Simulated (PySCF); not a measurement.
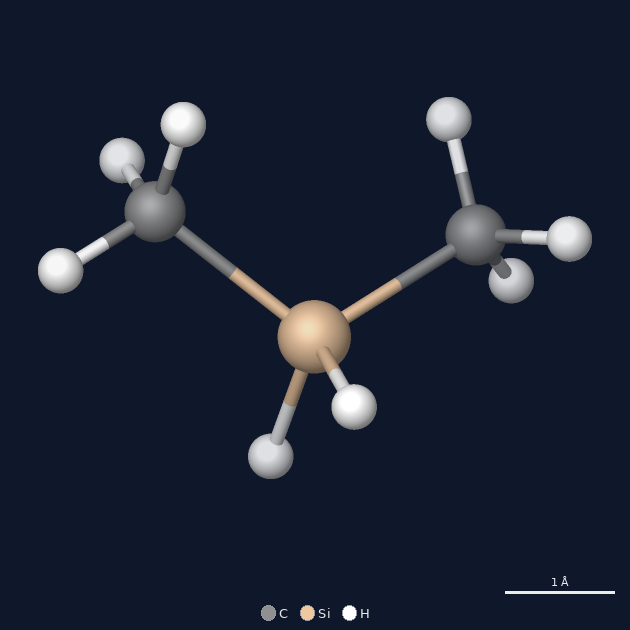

(Drawn from a calculation with PySCF.)

A ball-and-stick model of a molecule.

What does the picture show?

It has 11 atoms: 2 carbon, 8 hydrogen and 1 silicon (C2H8Si). Its SMILES string is `C[SiH2]C`. It has no ring. Among its groups: Si–H bond. Coordination: 2 C tetrahedral; 1 Si tetrahedral.

Cost: the PBE0-D3(BJ)/def2-SVP geometry optimisation behind this (11 atoms in its input) took 5.5 s (wall time) on one thread (processor not recorded).
